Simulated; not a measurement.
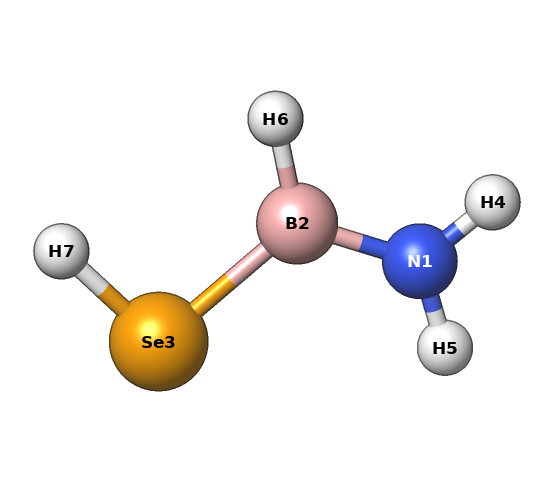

The geometry was computed by an optimisation with PBE0-D4/def2-TZVP. No frequency run is at hand to confirm it as a minimum.

> What is the geometry at B2?

B2 has 3 neighbours (N1 at 1.39, Se3 at 1.96, H6 at 1.19 Å); the arrangement is trigonal planar.

> How are the neighbours of atom 3 arranged?

Se3 has 2 neighbours (B2 at 1.96, H7 at 1.46 Å); the arrangement is bent.

> What is the geometry at N1?

N1 has 3 neighbours (B2 at 1.39, H4 at 1.00, H5 at 1.01 Å); the arrangement is trigonal planar.

Cost: the PBE0-D4/def2-TZVP run behind this (7 atoms in its input) took 17 s on 2 threads of AMD EPYC 7R32. The host was shared with other jobs. The program was a development build.
